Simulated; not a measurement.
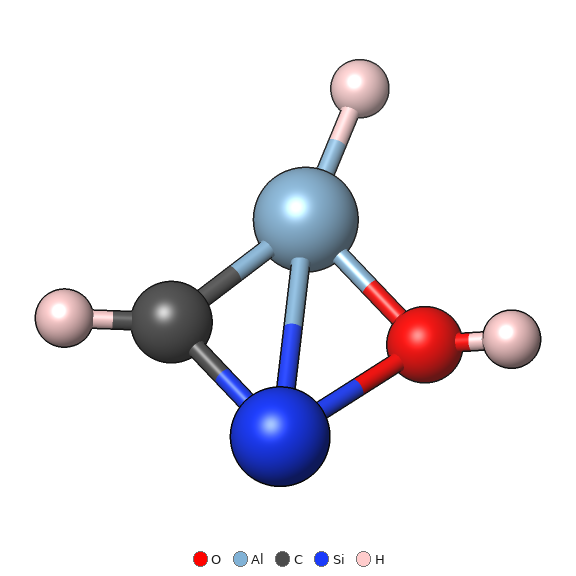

A ball-and-stick model of a molecule. Every bond is drawn as one stick, whatever its order.

Computed geometry: PBE0-D4/def2-TZVP optimisation. No frequency run is at hand to confirm it as a minimum.

Description:

Formula CH₃AlOSi. This geometry has C1 symmetry.

The parts below concern this one geometry. Atoms keep their numbers from picture to picture.

## Shape

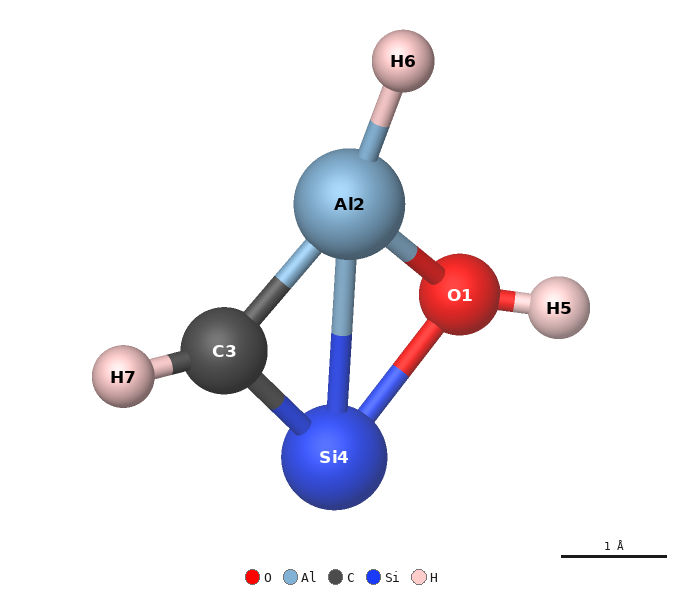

Atoms carry their numbers in the input. No frequency run is at hand to confirm it as a minimum.

Give these bond angles: O1–Al2–C3, O1–Al2–Si4, O1–Al2–H6, O1–Si4–Al2, O1–Si4–C3, Al2–O1–Si4, Al2–O1–H5, Al2–C3–H7, Al2–Si4–C3, C3–Al2–Si4, Si4–Al2–H6, Si4–C3–H7.

```csv
angle,degrees
O1–Al2–C3,89.3
O1–Al2–Si4,48.3
O1–Al2–H6,118.2
O1–Si4–Al2,43.3
O1–Si4–C3,87.1
Al2–O1–Si4,88.4
Al2–O1–H5,132.6
Al2–C3–H7,137.5
Al2–Si4–C3,44.3
C3–Al2–Si4,41.5
Si4–Al2–H6,164.1
Si4–C3–H7,128.1
```

## Dipole moment

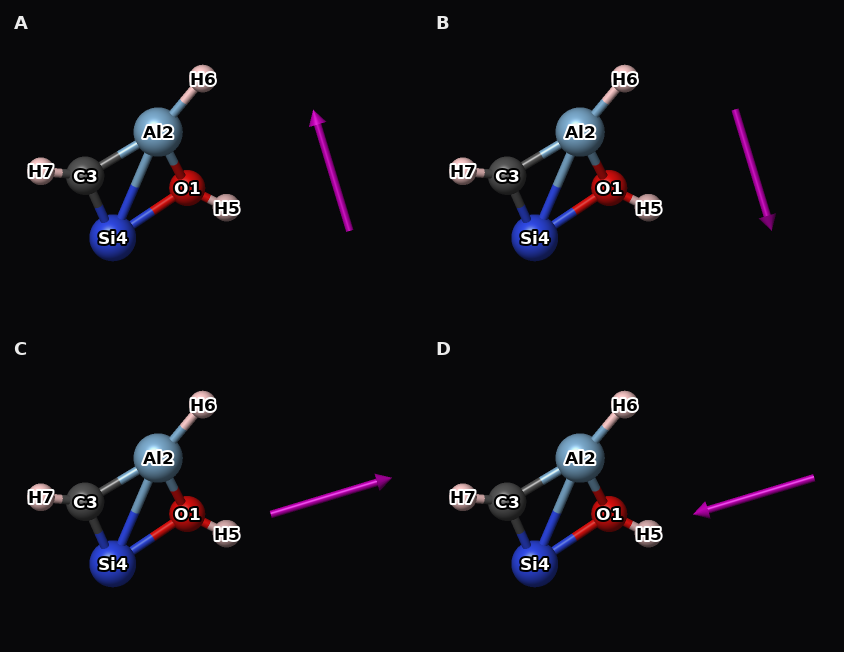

The same molecule four times, each with an arrow. No frequency run is at hand to confirm it as a minimum. Level of theory: RKS PBE0-D4/def2-TZVP.

**Which arrow points along the dipole moment, from the negative to the positive end?**

C. The dipole moment is 2.65 D; it points from the side of H7 to the side of H6 (the outermost atoms at the two ends).

## Electronic properties

No frequency run is at hand to confirm it as a minimum. Level of theory: RKS PBE0-D4/def2-TZVPP.

Predict the main results.

- HOMO energy (Kohn–Sham orbital): −6.12 eV
- LUMO energy (Kohn–Sham orbital): −1.23 eV
- HOMO–LUMO gap: 4.89 eV
- dispersion correction: −13.9 kJ/mol

## Charges

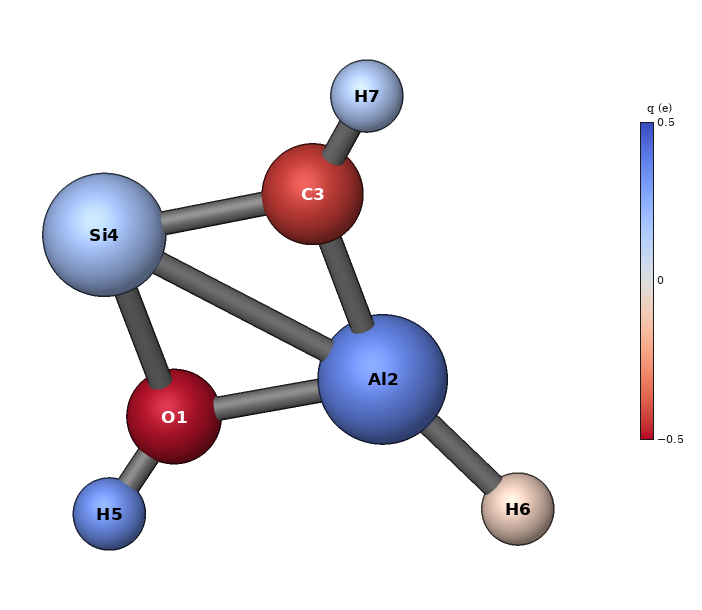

Atoms are coloured by their Mulliken charges. No frequency run is at hand to confirm it as a minimum. Properties computed with RKS PBE0-D4/def2-TZVP.

Give the Mulliken charges atom by atom.

```csv
atom,value (e)
O1,−0.49
Al2,0.36
C3,−0.44
Si4,0.17
H5,0.33
H6,−0.08
H7,0.14
```

Mulliken values depend strongly on the basis set and can even reverse the polarity of a bond.

Wall-clock times with 7 atoms in the input: PBE0-D4/def2-TZVPP, 2.9 s; PBE0-D4/def2-TZVP, 30 s. They ran on 2 threads of Arm Neoverse V1. Launch command: `dft run in.yaml --threads 2 --pin off --events-out ev --progress --plain --max-ram 4352MiB`. This isn't a like-for-like benchmark. The hosts were shared, so the times are rough. The program was a development build.
